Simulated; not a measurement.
## Molecular dynamics of CH11BOSi3 (part 4 of 4)

Continued. System: CH11BOSi3. Method: RKS PBE0/STO-3G. It belongs to a series of runs on one base structure; here: dynamics from the start.

Geometry of the input (Å):
```
O  -1.1609  -1.2594  -0.2447
C  -0.0392  -0.3131  -0.3534
Si 1.6518  -1.2103  -0.3825
Si -0.1736  0.7752  -1.9229
B  0.0324  0.6701  0.8275
Si -1.2055  0.7144  2.3458
H  -1.0606  -1.8245  -1.0919
H  1.5965  -2.2122  -1.4232
H  1.9123  -1.8708  0.8740
H  2.7214  -0.2866  -0.6739
H  -0.3450  -0.1094  -3.0533
H  1.0241  1.5570  -2.1137
H  -1.3175  1.6522  -1.8521
H  0.9091  1.4512  0.7938
H  -1.8442  2.0098  2.4209
H  -2.2452  -0.2848  2.3080
H  -0.4747  0.5410  3.5816
```

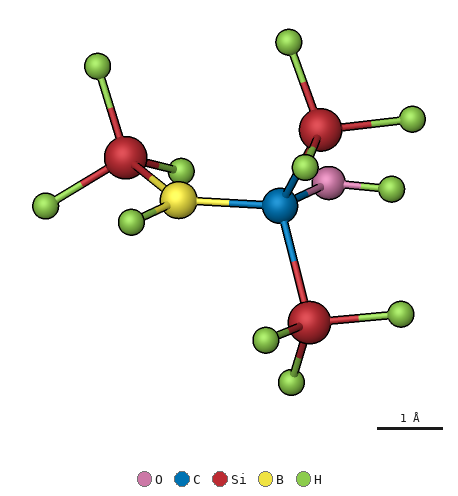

Fig. 1: The geometry at step 167 of the log (ball-and-stick view, seen at a tilt).

## Trajectory as extended XYZ, continued
```
17
Properties=species:S:1:pos:R:3:forces:R:3 step=83 time_fs=20.8 energy=-27233.90021 temperature=95.2
O    -1.1323   -1.1742   -0.2388   -0.3904  -1.0921  -0.3722
C     0.0127   -0.2656   -0.3169   -0.2025  -0.2089  -0.5681
Si    1.6533   -1.2185   -0.4412    1.7931  -0.1830   0.5825
Si   -0.1713    0.7403   -1.9646   -0.1450  -0.2296   0.7638
B     0.0468    0.6600    0.9130    0.5475  -0.0470  -0.3508
Si   -1.2588    0.7110    2.3983    0.1322  -0.7861  -0.5480
H    -0.9274   -1.8854   -0.9651   -0.2149   0.5133   0.3897
H     1.6381   -2.1808   -1.5295   -0.2842   0.3589  -0.0768
H     1.9448   -2.0476    0.7284   -0.3178   0.4087  -0.2028
H     2.8387   -0.3363   -0.6132   -0.9854  -0.4762   0.0023
H    -0.4128   -0.2469   -3.0089   -0.6058   0.3107   0.2948
H     1.0525    1.3188   -2.4027    0.5080   0.5378   0.1306
H    -1.1778    1.7652   -1.6837    0.1775  -0.4255  -0.6808
H     0.9509    1.4095    0.8314   -0.1651   0.2382   0.5120
H    -1.9719    1.9117    2.1220   -0.3442   0.6485   0.2732
H    -2.2642   -0.3387    2.4857    0.3455   0.1245  -0.2662
H    -0.6434    0.7378    3.6975    0.1516   0.3080   0.1169
17
Properties=species:S:1:pos:R:3:forces:R:3 step=104 time_fs=26.0 energy=-27234.00474 temperature=150.2
O    -1.1344   -1.1692   -0.2372   -0.6345  -0.2793   0.5591
C     0.0058   -0.2578   -0.2913    0.3373  -0.2716  -1.3946
Si    1.6653   -1.2197   -0.4521   -0.2248  -0.6975   0.3894
Si   -0.1718    0.7357   -1.9721    1.4042  -0.1694   1.0017
B     0.0577    0.6657    0.9226    0.1629   0.0448   0.3778
Si   -1.2704    0.7104    2.4015    0.3398   0.6040  -0.6657
H    -0.9367   -1.8469   -0.9651    0.0459  -0.1998  -0.3681
H     1.6193   -2.1446   -1.5596   -0.2758   0.1943  -0.2243
H     1.9332   -2.0657    0.6731   -0.1896  -0.0556   0.4050
H     2.8273   -0.4278   -0.5996    0.4620   0.7613  -0.2130
H    -0.4861   -0.2449   -2.9693   -0.5205  -0.1017  -0.1432
H     1.1038    1.2896   -2.4227   -0.4100   0.0720   0.3282
H    -1.1392    1.7596   -1.7482   -0.4210   0.2836  -0.3794
H     0.9855    1.3856    0.9347   -0.1147   0.2105   0.1599
H    -2.0572    1.9154    2.1313    0.2075  -0.2889   0.3634
H    -2.2019   -0.3747    2.4876   -0.0932  -0.2810  -0.1082
H    -0.6215    0.8087    3.6926   -0.0756   0.1742  -0.0881
17
Properties=species:S:1:pos:R:3:forces:R:3 step=125 time_fs=31.2 energy=-27234.12605 temperature=215.4
O    -1.1453   -1.1718   -0.2302    0.0007  -0.2351   0.1863
C     0.0056   -0.2547   -0.2935    0.4521   0.1658  -0.7248
Si    1.6780   -1.2259   -0.4593   -0.0903   0.2067   0.1899
Si   -0.1631    0.7294   -1.9708   -0.7160   0.0023   0.5082
B     0.0729    0.6725    0.9399   -0.2130   0.1123   0.3416
Si   -1.2790    0.7130    2.3987    0.3187   0.0226  -0.3605
H    -0.9528   -1.8125   -1.0047   -0.1401   0.0208  -0.0111
H     1.5344   -2.0559   -1.6371    0.0466  -0.0147   0.0778
H     1.8708   -2.0808    0.6918    0.0072   0.0262  -0.0879
H     2.8589   -0.3841   -0.6278   -0.4577  -0.1053   0.0589
H    -0.6744   -0.2422   -2.9381    0.4306   0.2518   0.2396
H     1.0957    1.2949   -2.3770    0.1283  -0.0114  -0.1458
H    -1.1670    1.7870   -1.9132    0.3406  -0.2348   0.1252
H     0.9868    1.4091    1.0752   -0.1120  -0.1245  -0.3613
H    -2.1146    1.8836    2.2208   -0.0318  -0.1008  -0.0578
H    -2.1394   -0.4557    2.4611    0.1598   0.2167   0.1019
H    -0.6143    0.9199    3.6719   -0.1236  -0.1986  -0.0802
17
Properties=species:S:1:pos:R:3:forces:R:3 step=146 time_fs=36.5 energy=-27233.91221 temperature=107.4
O    -1.1562   -1.1780   -0.2198    0.7389   0.0351  -0.3289
C     0.0143   -0.2487   -0.3104   -0.0384   0.2394   0.6718
Si    1.6882   -1.2313   -0.4649   -0.9962   0.4456  -0.0943
Si   -0.1587    0.7233   -1.9641   -0.5531   0.5228   0.3774
B     0.0822    0.6805    0.9636   -0.6424  -0.3120  -0.6085
Si   -1.2842    0.7162    2.3922    0.3921  -0.1208  -0.2121
H    -1.0042   -1.7721   -1.0525   -0.2084   0.2353   0.3859
H     1.4618   -1.9707   -1.6959    0.3733  -0.2203   0.3031
H     1.8120   -2.0938    0.6976    0.2293   0.0412  -0.3285
H     2.8198   -0.3365   -0.6473   -0.1759  -0.2363   0.1673
H    -0.7722   -0.2049   -2.8734    0.5820  -0.4308  -0.3427
H     1.1053    1.2928   -2.3597    0.0929  -0.2428  -0.2622
H    -1.1368    1.7839   -2.0439    0.1213   0.1868   0.6114
H     0.9748    1.4174    1.1344    0.2771   0.0169  -0.4301
H    -2.1857    1.8302    2.2986   -0.2413   0.1373  -0.3958
H    -2.0510   -0.5022    2.4592   -0.0738   0.0132   0.1977
H    -0.6303    0.9867    3.6425    0.1226  -0.3105   0.2884
17
Properties=species:S:1:pos:R:3:forces:R:3 step=167 time_fs=41.8 energy=-27233.96831 temperature=138.3
O    -1.1564   -1.1808   -0.2104    0.7413   0.9524   0.6681
C     0.0219   -0.2389   -0.3145   -0.6084  -0.4141   1.0843
Si    1.6885   -1.2326   -0.4713   -1.7746   0.6206  -0.1875
Si   -0.1591    0.7212   -1.9545    0.3101   0.2519  -0.3270
B     0.0791    0.6831    0.9733    0.1088   0.0080  -1.2187
Si   -1.2864    0.7191    2.3844   -0.0844   0.3022   0.5938
H    -1.0911   -1.7162   -1.0664    0.1293  -0.2867  -0.5729
H     1.4770   -1.9462   -1.6964    0.3051  -0.4377  -0.1616
H     1.8101   -2.1113    0.6447    0.2996  -0.3218   0.2882
H     2.7627   -0.3205   -0.6299    0.6579   0.2801   0.0715
H    -0.7216   -0.2498   -2.8729    0.3813  -0.0097  -0.0428
H     1.1324    1.2315   -2.4028   -0.3077  -0.2968   0.0165
H    -1.0772    1.8231   -2.0302   -0.1548   0.1933   0.4679
H     1.0071    1.4145    1.0859   -0.2268  -0.2374  -0.1928
H    -2.2930    1.7885    2.2826    0.4809  -0.4717  -0.2771
H    -1.9758   -0.5410    2.5040   -0.1216   0.0032   0.0371
H    -0.6300    0.9769    3.6606   -0.1360  -0.1357  -0.2467
17
Properties=species:S:1:pos:R:3:forces:R:3 step=188 time_fs=47.0 energy=-27234.02177 temperature=169.9
O    -1.1448   -1.1734   -0.1969    0.1531  -0.1133  -0.4506
C     0.0175   -0.2375   -0.2973   -0.5131  -0.8205   0.0902
Si    1.6750   -1.2287   -0.4791    0.3696   0.2942   0.1408
Si   -0.1580    0.7217   -1.9466   -0.1437   0.0964   0.0095
B     0.0752    0.6839    0.9552   -0.1410  -0.1603  -0.7927
Si   -1.2881    0.7224    2.3809    0.5652  -1.3955   0.0595
H    -1.1579   -1.6637   -1.1150    0.2169   0.4406   0.6775
H     1.5711   -2.0111   -1.7082    0.0719   0.2443   0.3099
H     1.8762   -2.1756    0.6242   -0.0584   0.4989  -0.3832
H     2.8129   -0.2797   -0.5891   -0.7302  -0.7380   0.1116
H    -0.5841   -0.3028   -2.8884   -0.3347   0.3308   0.1772
H     1.1175    1.1115   -2.4533    0.4547   0.3787   0.0307
H    -1.0405    1.8911   -1.9010    0.1914  -0.5812  -0.0429
H     1.0128    1.3762    0.9890    0.1601   0.3092   0.1753
H    -2.3249    1.6736    2.1911   -0.3682   0.5994  -0.1577
H    -1.9274   -0.5715    2.5562    0.0212   0.2374  -0.2081
H    -0.6501    0.9404    3.6461    0.0853   0.3789   0.2529
17
Properties=species:S:1:pos:R:3:forces:R:3 step=208 time_fs=52.0 energy=-27233.89837 temperature=110.1
O    -1.1311   -1.1644   -0.1842   -0.6175  -0.1633   0.6997
C     0.0036   -0.2521   -0.2787    0.2353  -0.5265  -0.9974
Si    1.6621   -1.2225   -0.4857   -0.5643  -0.5150   0.1839
Si   -0.1556    0.7227   -1.9392    1.9781  -0.3773   0.3514
B     0.0710    0.6837    0.9208    0.4449   0.6155   0.4063
Si   -1.2860    0.7168    2.3783    0.2386   0.1912  -0.3655
H    -1.1769   -1.5690   -1.1070   -0.0215  -0.4233  -0.5565
H     1.6774   -2.0354   -1.6736   -0.2747   0.1690  -0.2958
H     1.9335   -2.1565    0.5552   -0.1741  -0.2019   0.6027
H     2.7605   -0.3538   -0.5290    0.8521   0.8718  -0.1455
H    -0.5279   -0.2919   -2.8762   -0.8590  -0.0742  -0.2219
H     1.1642    1.0689   -2.4787   -0.4892   0.3291   0.5182
H    -0.9882    1.8613   -1.7788   -0.5664   0.4119  -0.3207
H     1.0264    1.3878    0.9305   -0.3990  -0.0384   0.1822
H    -2.3857    1.6500    2.0739    0.6437  -0.2694   0.2837
H    -1.8868   -0.5663    2.5647   -0.2374  -0.3692  -0.0908
H    -0.6637    0.9849    3.6641   -0.1894   0.3701  -0.2340
17
Properties=species:S:1:pos:R:3:forces:R:3 step=229 time_fs=57.2 energy=-27233.99955 temperature=166.1
O    -1.1272   -1.1610   -0.1667   -1.2980  -1.1506  -0.3941
C    -0.0056   -0.2770   -0.2786    0.9291   0.5439  -0.9800
Si    1.6474   -1.2189   -0.4902    1.7915   0.0314   0.7818
Si   -0.1399    0.7211   -1.9282   -0.7614  -0.0381   0.4324
B     0.0728    0.6943    0.8927   -0.3208   0.0257   0.9177
Si   -1.2808    0.7096    2.3722    0.6677  -0.8230  -0.6629
H    -1.1978   -1.5281   -1.1237   -0.1846  -0.2343   0.4407
H     1.7255   -2.0143   -1.6950   -0.3558   0.1900  -0.1312
H     1.9435   -2.1524    0.5878   -0.3979   0.2219  -0.1074
H     2.8105   -0.3028   -0.4954   -0.8541  -0.3681  -0.1463
H    -0.6555   -0.2646   -2.8877   -0.0371   0.5428   0.3560
H     1.1443    1.1138   -2.4033    0.4396   0.3560  -0.0976
H    -1.0269    1.8726   -1.7317    0.2969  -0.4631  -0.4124
H     0.9808    1.4182    0.9114    0.2747   0.3438   0.0179
H    -2.3396    1.5987    2.0051   -0.2960   0.3433   0.0330
H    -1.8825   -0.6098    2.5489    0.1878   0.4143   0.0447
H    -0.7169    1.1209    3.6401   -0.0815   0.0642  -0.0924
17
Properties=species:S:1:pos:R:3:forces:R:3 step=250 time_fs=62.5 energy=-27234.08197 temperature=214.7
O    -1.1426   -1.1736   -0.1510   -0.7397  -0.6472  -0.0746
C     0.0026   -0.2922   -0.2987    0.1427   0.7363  -0.0891
Si    1.6455   -1.2162   -0.4886    0.3539  -0.5342   0.2007
Si   -0.1269    0.7195   -1.9132   -0.0008   0.6616   0.2883
B     0.0715    0.7086    0.8847    0.2793   0.0596   0.3632
Si   -1.2700    0.6974    2.3596    0.2744   0.8444  -0.9867
H    -1.2629   -1.5633   -1.0913    0.0592  -0.0919   0.1925
H     1.6861   -1.9467   -1.7464   -0.1492   0.0577   0.2735
H     1.8638   -2.1160    0.6188   -0.0690  -0.1208  -0.0912
H     2.7254   -0.2856   -0.4984    0.3373   0.3478  -0.0559
H    -0.8093   -0.1360   -2.8439    0.3681  -0.3137  -0.3752
H     1.1769    1.2317   -2.3293   -0.4316  -0.3403  -0.0946
H    -1.0288    1.8181   -1.7756   -0.1324   0.4703   0.1392
H     0.9590    1.5006    0.8978   -0.3154  -0.3203  -0.0878
H    -2.3315    1.6020    1.9513    0.0142  -0.1953  -0.0057
H    -1.8515   -0.5929    2.5496   -0.1238  -0.3326   0.3160
H    -0.7905    1.2766    3.5919    0.1329  -0.2812   0.0877
```

## Summary

- outcome: finished
- mean temperature over the second half: 151 K
- trajectory: 250 steps, 62.5 fs
- ensemble: nvt_nose_hoover
- temperature in the input: 300.0 K
- time step: 0.25 fs
- potential energy (last step): −27234.0820 eV
- mean-field energy (last step): −27234.0820 eV
- largest force (length of the vector) (last step): 1.327 eV/Å
- wall time: 15 min
- peak memory: 0.12 GiB

So short a trajectory is not equilibrated. The mean temperature stays far from the 300 K of the thermostat over the second half: the run isn't equilibrated.

Hardware: one thread of Arm Neoverse V1. The host was shared with other jobs. The program was a development build.
